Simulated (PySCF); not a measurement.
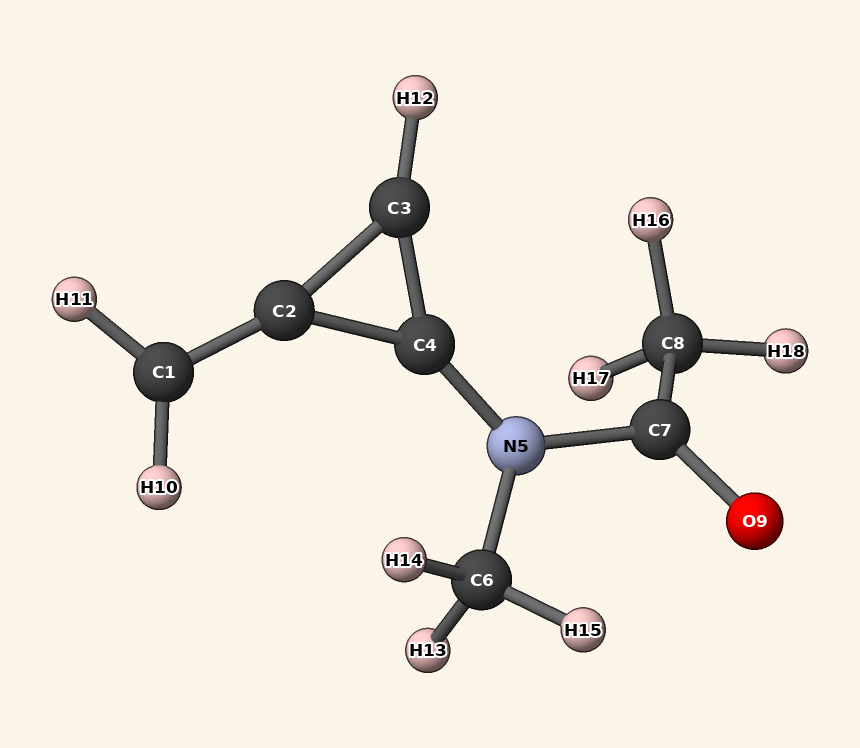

The questions are on isotropic NMR shieldings of the C atoms. Geometry: a frame of a GFN2-xTB molecular-dynamics simulation, not a minimum. Level of theory: GIAO PBE0/pcSseg-1 NMR shielding, non-relativistic, gas phase (PySCF 2.14.0).

List the isotropic NMR shieldings of the C atoms.

```json
{"atom": "C1", "σ (ppm)": "124.4"}
{"atom": "C2", "σ (ppm)": "59.9"}
{"atom": "C3", "σ (ppm)": "95.4"}
{"atom": "C4", "σ (ppm)": "38.8"}
{"atom": "C6", "σ (ppm)": "144.5"}
{"atom": "C7", "σ (ppm)": "−8.1"}
{"atom": "C8", "σ (ppm)": "148.0"}
```

The PBE0/pcSseg-1 NMR shielding run behind this (18 atoms in its input) took 90 s (wall time) on one thread (processor not recorded).
